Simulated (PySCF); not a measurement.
**NMR shielding calculation, with input and output: C6H6FN**

System: C6H6FN, SMILES C=Cc1cc(F)c[nH]1.
Method: GIAO PBE0/pcseg-1 NMR shielding, non-relativistic, gas phase (PySCF 2.14.0).

The geometry comes from this level: GFN2-xTB. It belongs to a series of runs on one base structure; here: PBE0/pcseg-1; grid level 4; conv 1e-07. Figures and captions count atoms from 1; the log counts them from 0 in places.

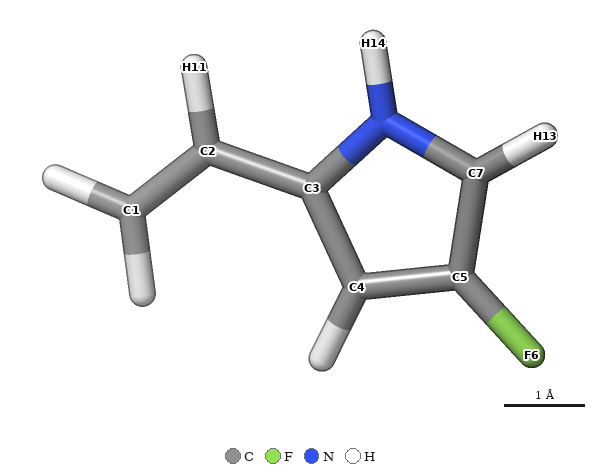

**Figure 1.** The input geometry (stick view, seen at a tilt; atoms are numbered from 1 in the order of the input). Bond lengths as drawn: C–C 1.33 to 1.44 Å, C–F 1.34 Å, C–H 1.07 to 1.08 Å, C–N 1.36 to 1.37 Å and H–N 1.01 Å.

## Summary

- outcome: converged
- total energy: −386.290744 hartree
- HOMO: −5.96 eV
- LUMO: −0.74 eV
- dipole moment: 3.02 D
- isotropic shielding, C: 34.3 to 99.4 ppm
- isotropic shielding, F: 354.0 ppm
- isotropic shielding, N: 121.0 ppm
- isotropic shielding, H: 25.0 to 26.5 ppm
- hardware: 1 CPU thread, shared host
- wall time: 25 s
- peak memory: 0.71 GiB

Settings chosen away from the usual ones: PBE0/pcseg-1; grid level 4; conv 1e-07.

## The input
```
{"job": {"kind": "nmr", "xc": "PBE0", "basis": "pcseg-1", "pop": true, "grid": 4, "scf": {"conv": 1e-07}}, "charge": 0, "multiplicity": 1}
C     -2.507284    -0.497028    -0.030565
C     -1.554397     0.416367     0.131157
C     -0.139609     0.167852     0.036511
C      0.569358    -0.991284    -0.228846
C      1.923780    -0.640411    -0.194505
F      2.954279    -1.477226    -0.401250
C      2.033844     0.698169     0.086457
N      0.768276     1.171017     0.222759
H     -3.549373    -0.244738     0.054062
H     -2.275097    -1.523811    -0.251292
H     -1.825121     1.442396     0.353302
H      0.171460    -1.964870    -0.423950
H      2.900663     1.316829     0.192819
H      0.528544     2.126265     0.431176
```

The first line tells a small driver script what to run in PySCF; the rest is the geometry in Å.

Command:
```bash
OMP_NUM_THREADS=1 python <driver script> task.json out
```

## Log
```
final grid: 322608 points
cycle   1  E = -386.2394305054  dE =  1.560e+00  |g| = 4.645e-01  |ddm| = 4.123e+00
cycle   2  E = -386.2177807541  dE =  2.165e-02  |g| = 5.778e-01  |ddm| = 1.156e+00
cycle   3  E = -386.2880421066  dE = -7.026e-02  |g| = 1.055e-01  |ddm| = 6.704e-01
cycle   4  E = -386.2903893865  dE = -2.347e-03  |g| = 3.717e-02  |ddm| = 1.310e-01
cycle   5  E = -386.2907112650  dE = -3.219e-04  |g| = 1.152e-02  |ddm| = 4.621e-02
cycle   6  E = -386.2907419469  dE = -3.068e-05  |g| = 2.780e-03  |ddm| = 1.312e-02
cycle   7  E = -386.2907433944  dE = -1.447e-06  |g| = 1.107e-03  |ddm| = 3.246e-03
cycle   8  E = -386.2907436879  dE = -2.935e-07  |g| = 1.868e-04  |ddm| = 1.228e-03
cycle   9  E = -386.2907436964  dE = -8.493e-09  |g| = 8.722e-05  |ddm| = 2.961e-04
converged SCF energy = -386.2907436964

GIAO shielding tensors (ppm)
atom      isotropic    diamagn.    paramagn.     s11        s22        s33       span
  0 C       81.924     254.955    -173.031    -20.083     87.810    178.044    198.127
  1 C       63.720     252.719    -188.998    -44.613     75.235    160.539    205.151
  2 C       64.201     256.088    -191.887      3.330     50.186    139.088    135.758
  3 C       99.438     254.816    -155.379     44.853     78.469    174.991    130.138
  4 C       34.285     254.738    -220.453    -12.944     36.546     79.253     92.198
  5 F      353.990     472.067    -118.077    285.878    340.022    436.070    150.192
  6 C       92.388     253.961    -161.574     37.283     86.049    153.831    116.547
  7 N      120.986     330.195    -209.209     44.995    131.203    186.759    141.765
  8 H       26.501      27.992      -1.491     24.355     25.211     29.938      5.584
  9 H       25.910      32.558      -6.648     23.496     23.845     30.389      6.893
 10 H       25.635      30.717      -5.081     23.205     24.427     29.274      6.070
 11 H       25.218      33.074      -7.856     21.805     26.111     27.738      5.933
 12 H       25.487      29.280      -3.793     22.534     26.212     27.716      5.182
 13 H       25.033      33.833      -8.800     19.270     25.162     30.667     11.397
```

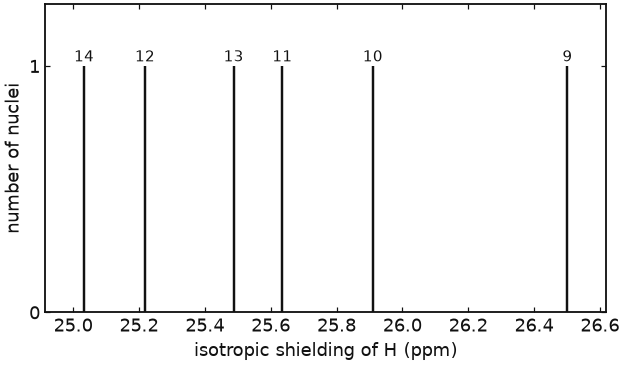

**Figure 2.** Isotropic shieldings of the hydrogen nuclei in this fixed geometry, labelled by atom number; shielding grows to the right, so chemical shift grows to the left. The least shielded is H14 (25.0 ppm), the most shielded H9 (26.5 ppm).

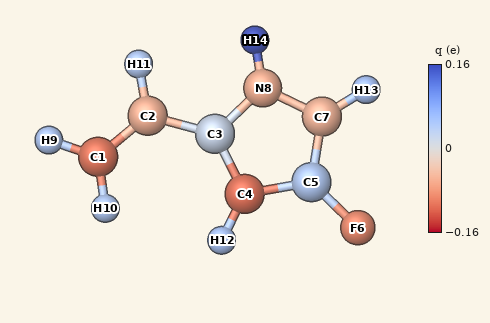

**Figure 3.** Hirshfeld charges, as the colour of each atom (ball-and-stick view, seen on its broad side; atoms are numbered from 1 in the order of the input). By element: C −0.11 to +0.04, F −0.09, N −0.06 and H +0.05 to +0.16 e.

Hardware used: one thread of Arm Neoverse V2. The machine was shared with other jobs.
